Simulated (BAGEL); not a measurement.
# CH6AlNO (SMILES [CH3][Al]([NH2])[OH]): HF/6-31G(d) (density fitting with qzvpp-jkfit, spherical functions)

What is the energy change on altering one bond length of CH6AlNO at HF/6-31G* (density fitting with qzvpp-jkfit, spherical functions)? 

The calculation is run with BAGEL 1.2.2.

## (1) The molecule

CH6AlNO: 10 atoms, total charge 0, spin state singlet. As SMILES, `[CH3][Al]([NH2])[OH]`. The coordinates come from a PBE0-D4/def2-TZVP relaxation.

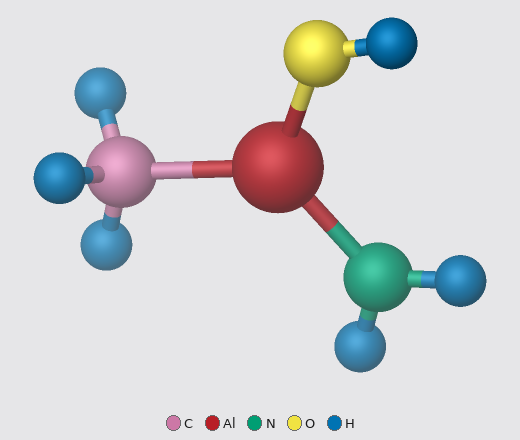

The structure, seen from a chosen angle (carbon pink, aluminium red, nitrogen teal, oxygen yellow, hydrogen blue).

## (2) The energy at HF/6-31G(d) (density fitting with qzvpp-jkfit, spherical functions)

File job.json:

```json
{ "bagel" : [

{
  "title" : "molecule",
  "basis" : "6-31gs.json",
  "df_basis" : "qzvpp-jkfit",
  "angstrom" : true,
  "geometry" : [
    { "atom" : "C", "xyz" : [      -1.256300,       1.059400,      -0.079900 ] },
    { "atom" : "Al", "xyz" : [       0.360100,      -0.011800,      -0.153900 ] },
    { "atom" : "N", "xyz" : [       0.497500,      -1.553400,       0.706800 ] },
    { "atom" : "O", "xyz" : [       1.665800,       0.571500,      -1.074400 ] },
    { "atom" : "H", "xyz" : [      -1.627800,       1.276900,      -1.085300 ] },
    { "atom" : "H", "xyz" : [      -1.064700,       2.023600,       0.399900 ] },
    { "atom" : "H", "xyz" : [      -2.058000,       0.565600,       0.474700 ] },
    { "atom" : "H", "xyz" : [      -0.239800,      -1.950800,       1.265800 ] },
    { "atom" : "H", "xyz" : [       1.301300,      -2.159000,       0.719500 ] },
    { "atom" : "H", "xyz" : [       2.504900,       0.126700,      -1.170100 ] }
  ]
},

{ "title" : "hf" },

{ "title" : "print", "file" : "orbitals.molden", "orbitals" : true }

]}
```

The basis set 6-31G* is read from a file made from the Basis Set Exchange's data (not shown).

Started as:

```
BAGEL_NUM_THREADS=1 BAGEL job.json > job.out
```

The log of the run:

```text
* using 1 threads per process

  ===============================================================
  ===============================================================

  *** Geometry ***

  { "atom" : "C", "xyz" : [     -2.374063,      2.001976,     -0.150989 ] },
  { "atom" : "Al", "xyz" : [      0.680490,     -0.022299,     -0.290829 ] },
  { "atom" : "N", "xyz" : [      0.940139,     -2.935501,      1.335658 ] },
  { "atom" : "O", "xyz" : [      3.147906,      1.079978,     -2.030322 ] },
  { "atom" : "H", "xyz" : [     -3.076096,      2.412991,     -2.050920 ] },
  { "atom" : "H", "xyz" : [     -2.011991,      3.824050,      0.755701 ] },
  { "atom" : "H", "xyz" : [     -3.889056,      1.068829,      0.897053 ] },
  { "atom" : "H", "xyz" : [     -0.453156,     -3.686478,      2.392015 ] },
  { "atom" : "H", "xyz" : [      2.459101,     -4.079919,      1.359658 ] },
  { "atom" : "H", "xyz" : [      4.733575,      0.239428,     -2.211169 ] },

  Number of auxiliary basis functions:      465

  Since a DF basis is specified, we compute 2- and 3-index integrals:
    o Being stored without compression. Storage requirement is 0.019 GB

  Number of basis functions:       72
  Number of electrons      :       40

    * METHOD: MOLECULE                             0.45

  *** RHF ***

  === Nuclear Repulsion ===
   157.8060788754

      * DIIS with orbital gradients will be used.

  === RHF iteration (6-31gs.json) ===
      0       -412.31919328          0.02950404           0.10
      1       -412.54891590          0.01751911           0.10
      2       -412.66204958          0.00176329           0.10
      3       -412.66351287          0.00063865           0.10
      4       -412.66369805          0.00012674           0.09
      5       -412.66370754          0.00003780           0.09
      6       -412.66370867          0.00001681           0.07
      7       -412.66370891          0.00000319           0.07
      8       -412.66370892          0.00000093           0.08
      9       -412.66370892          0.00000043           0.08
     10       -412.66370892          0.00000015           0.08
     11       -412.66370892          0.00000005           0.08
     12       -412.66370892          0.00000002           0.08
     13       -412.66370892          0.00000001           0.07
    * SCF iteration converged.

    * Permanent dipole moment:
           (   -0.190889,     0.746667,    -0.366950) a.u.

    * METHOD: HF                                   1.50

    * METHOD: PRINT                                0.01

  ===============================================================
```

Wall time 2.4 s (1 thread of Intel Xeon at 2.50GHz (Skylake/Cascade Lake), shared host).

## (3) The distorted shape, same level

File input.json:

```json
{ "bagel": [

{
  "title": "molecule",
  "basis": "6-31gs.json",
  "df_basis": "qzvpp-jkfit",
  "angstrom": "true",
  "geometry": [
    { "atom": "C", "xyz": [   -0.959111,    0.885407,    0.724389 ] },
    { "atom": "Al", "xyz": [    0.657289,   -0.185793,    0.650389 ] },
    { "atom": "N", "xyz": [    0.794689,   -1.727393,    1.511089 ] },
    { "atom": "O", "xyz": [    1.962989,    0.397507,   -0.270111 ] },
    { "atom": "H", "xyz": [   -1.627800,    1.276900,   -1.085300 ] },
    { "atom": "H", "xyz": [   -0.767511,    1.849607,    1.204189 ] },
    { "atom": "H", "xyz": [   -1.760811,    0.391607,    1.278989 ] },
    { "atom": "H", "xyz": [    0.057389,   -2.124793,    2.070089 ] },
    { "atom": "H", "xyz": [    1.598489,   -2.332993,    1.523789 ] },
    { "atom": "H", "xyz": [    2.802089,   -0.047293,   -0.365811 ] }
  ]
},
{
  "title": "hf"
},
{
  "title": "print",
  "file": "orbitals.molden",
  "orbitals": "true"
}

]}
```

The basis set 6-31G* is read from a file made from the Basis Set Exchange's data (not shown).

Started as:

```
BAGEL_NUM_THREADS=1 BAGEL input.json > input.out
```

The log of the run:

```text
* using 1 threads per process

  ===============================================================
  ===============================================================

  *** Geometry ***

  { "atom" : "C", "xyz" : [     -1.812457,      1.673177,      1.368897 ] },
  { "atom" : "Al", "xyz" : [      1.242096,     -0.351098,      1.229057 ] },
  { "atom" : "N", "xyz" : [      1.501745,     -3.264300,      2.855544 ] },
  { "atom" : "O", "xyz" : [      3.709512,      0.751179,     -0.510436 ] },
  { "atom" : "H", "xyz" : [     -3.076096,      2.412991,     -2.050920 ] },
  { "atom" : "H", "xyz" : [     -1.450386,      3.495251,      2.275587 ] },
  { "atom" : "H", "xyz" : [     -3.327451,      0.740030,      2.416939 ] },
  { "atom" : "H", "xyz" : [      0.108449,     -4.015277,      3.911901 ] },
  { "atom" : "H", "xyz" : [      3.020706,     -4.408718,      2.879544 ] },
  { "atom" : "H", "xyz" : [      5.295181,     -0.089371,     -0.691283 ] },

  Number of auxiliary basis functions:      465

  Since a DF basis is specified, we compute 2- and 3-index integrals:
    o Being stored without compression. Storage requirement is 0.019 GB

  Number of basis functions:       72
  Number of electrons      :       40

    * METHOD: MOLECULE                             0.66

  *** RHF ***

  === Nuclear Repulsion ===
   155.4516565280

      * DIIS with orbital gradients will be used.

  === RHF iteration (6-31gs.json) ===
      0       -412.15050020          0.02991923           0.10
      1       -412.39616192          0.01815908           0.08
      2       -412.52017282          0.00191529           0.08
      3       -412.52265624          0.00066597           0.08
      4       -412.52290647          0.00019154           0.09
      5       -412.52294055          0.00004808           0.09
      6       -412.52294337          0.00001385           0.10
      7       -412.52294358          0.00000369           0.09
      8       -412.52294359          0.00000132           0.08
      9       -412.52294359          0.00000037           0.09
     10       -412.52294359          0.00000019           0.09
     11       -412.52294359          0.00000006           0.08
     12       -412.52294359          0.00000001           0.08
     13       -412.52294359          0.00000001           0.08
    * SCF iteration converged.

    * Permanent dipole moment:
           (   -0.382424,     0.875948,    -0.908611) a.u.

    * METHOD: HF                                   1.58

    * METHOD: PRINT                                0.01

  ===============================================================
```

It took 2.7 s on 1 thread of Intel Xeon at 2.50GHz (Skylake/Cascade Lake), shared host.

## (4) Outcome

At HF/6-31G* (density fitting with qzvpp-jkfit, spherical functions):

| quantity | value |
| --- | --- |
| first shape: total energy | -412.66371 Eh |
| first shape: dipole moment | 2.17 D |
| first shape: HOMO energy | -10.60 eV |
| first shape: LUMO energy | 3.42 eV |
| first shape: HOMO–LUMO gap | 14.03 eV |
| distorted shape: total energy | -412.52294 Eh |
| distorted shape: dipole moment | 3.35 D |
| distorted shape: HOMO energy | -9.78 eV |
| distorted shape: LUMO energy | 1.95 eV |
| distorted shape: HOMO–LUMO gap | 11.73 eV |
| energy change with the C1–H5 bond stretched from 1.094 to 1.969 Å | 3.830 eV |

**Reading.** One bond (distorted shape) is far stretched, which a spin-restricted single reference describes badly; a broken-symmetry solution may lie lower. With the C1–H5 bond stretched from 1.094 to 1.969 Å the energy rises by 3.83 eV (370 kJ/mol). The first shape isn't relaxed at this level, so the change isn't measured from a minimum. A restricted reference can't describe the breaking bond well at this length.
